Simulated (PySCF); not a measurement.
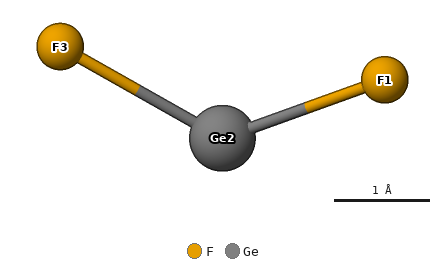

*The input geometry (ball-and-stick view, seen at a tilt; atoms are numbered from 1 in the order of the input). Sticks mark near contacts.*

**Geometry relaxation, with input and output: GeF$_{2}$**

GeF$_{2}$ (germanium fluoride (GeF2)), multiplicity 3, SMILES [F][Ge][F], computed with PBE0-D3(BJ)/def2-SVP geometry optimisation, gas phase (PySCF 2.14.0).

### The input
```
{"job": {"xc": "PBE0", "basis": "def2-SVP", "d3": "d3bj", "grid": 1, "kind": "geom"}, "charge": 0, "multiplicity": 3}
F     -1.730782    -0.318760    -0.006603
Ge     0.006474     0.622500    -0.021917
F      1.747270    -0.308816     0.003413
```

The first line tells a small driver script what to run in PySCF; the rest is the geometry in Å.

Run on 1 CPU thread, shared host.

Launched with:
```bash
OMP_NUM_THREADS=1 python <driver script> task.json out
```

### Log
```
step   0  E = -2275.72978548  max force = 0.053857
step   1  E = -2275.75314654  max force = 0.037269
step   2  E = -2275.76159999  max force = 0.016989
step   3  E = -2275.76220964  max force = 0.004046
step   4  E = -2275.76234081  max force = 0.001255
step   5  E = -2275.76238839  max force = 0.000931
step   6  E = -2275.76238827  max force = 0.000215
optimisation converged
```

### Trajectory as extended XYZ (Å, eV, eV/Å), 7 frames, from step=0 to step=6
```
3
Properties=species:S:1:pos:R:3:forces:R:3 step=0 energy=-61925.76167
F    -1.7308   -0.3188   -0.0066    2.6522   1.3934  -0.0220
Ge    0.0065    0.6225   -0.0219    0.0031  -2.7694   0.0583
F     1.7473   -0.3088    0.0034   -2.6553   1.3760  -0.0363
3
Properties=species:S:1:pos:R:3:forces:R:3 step=1 energy=-61926.39736
F    -1.5976   -0.3151   -0.0063    1.7874   0.9667  -0.0153
Ge    0.0064    0.6160   -0.0218   -0.0081  -1.9165   0.0402
F     1.6141   -0.3061    0.0030   -1.7793   0.9497  -0.0249
3
Properties=species:S:1:pos:R:3:forces:R:3 step=2 energy=-61926.62739
F    -1.4778   -0.2971   -0.0065   -0.5037  -0.4399   0.0077
Ge    0.0060    0.5811   -0.0211    0.0048   0.8736  -0.0169
F     1.4947   -0.2891    0.0025    0.4989  -0.4337   0.0092
3
Properties=species:S:1:pos:R:3:forces:R:3 step=3 energy=-61926.64398
F    -1.4935   -0.3082   -0.0061    0.2080   0.0415  -0.0004
Ge    0.0062    0.6034   -0.0215   -0.0048  -0.0792   0.0029
F     1.5104   -0.3002    0.0025   -0.2033   0.0377  -0.0025
3
Properties=species:S:1:pos:R:3:forces:R:3 step=4 energy=-61926.64755
F    -1.4793   -0.3120   -0.0058    0.0638  -0.0186   0.0003
Ge    0.0060    0.6109   -0.0216    0.0008   0.0364   0.0007
F     1.4962   -0.3041    0.0023   -0.0645  -0.0178  -0.0010
3
Properties=species:S:1:pos:R:3:forces:R:3 step=5 energy=-61926.64884
F    -1.4625   -0.3189   -0.0053   -0.0221  -0.0239   0.0001
Ge    0.0060    0.6244   -0.0217   -0.0019   0.0479   0.0007
F     1.4795   -0.3107    0.0019    0.0240  -0.0239  -0.0008
3
Properties=species:S:1:pos:R:3:forces:R:3 step=6 energy=-61926.64884
F    -1.4611   -0.3203   -0.0051   -0.0080  -0.0067  -0.0003
Ge    0.0058    0.6269   -0.0217    0.0019   0.0110   0.0015
F     1.4782   -0.3117    0.0016    0.0061  -0.0043  -0.0012
```

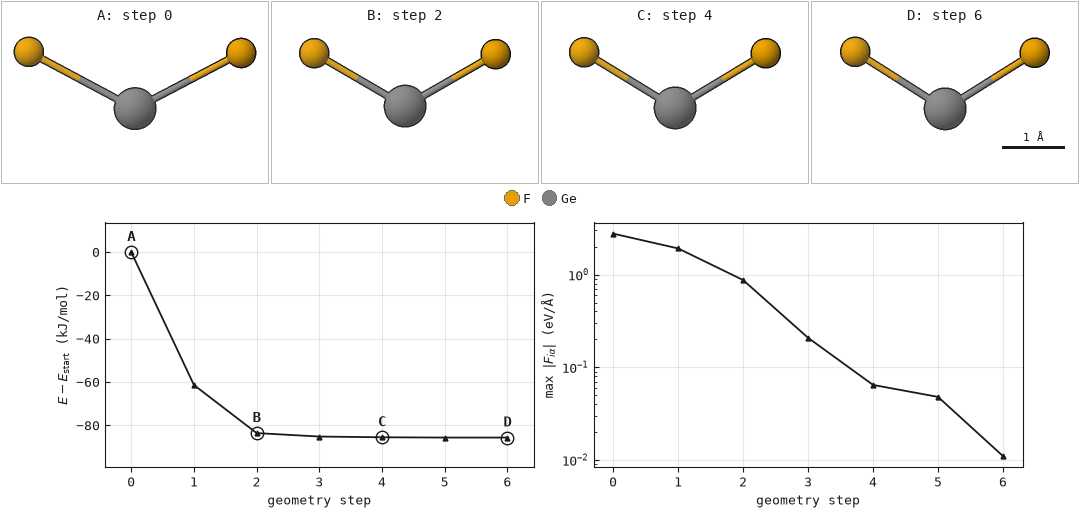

*Frames of the relaxation (ball-and-stick view, seen at a tilt) above the curves, on which the letters mark them (steps are counted from 0).*

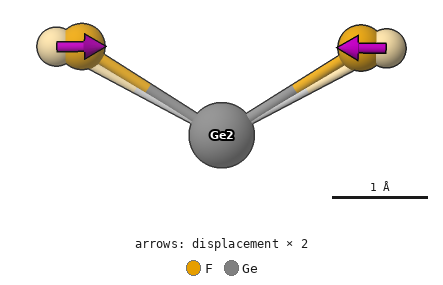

*Start (faint) and end (solid) with the displacements as pink arrows, magnified 2 times (ball-and-stick view, seen at a tilt). The two geometries are laid on each other by the best rigid fit.*

The largest moves after the best rigid fit, 0.27 Å, are those of F1 and F3. Ge stays in place. Distances before and after: F1–Ge2 1.976 → 1.746 Å, Ge2–F3 1.974 → 1.746 Å. Among the angles that change: F1–Ge2–F3 123.4° → 114.6°. Over 6 geometry steps the energy falls by 85.6 kJ/mol. Largest force component: 2.8 eV/Å at the start, 0.011 eV/Å at the end. (Atoms are counted from 1 in the order of the input.)

### Summary

```tsv
quantity	value
outcome	converged
total energy	−2275.762388 hartree
⟨S²⟩	2.003
dipole moment	2.02 D
point group	C2v
wall time	16 s
peak memory	0.29 GiB
```

Hardware: one thread of Intel Xeon Platinum 8488C. The machine was shared with other jobs.
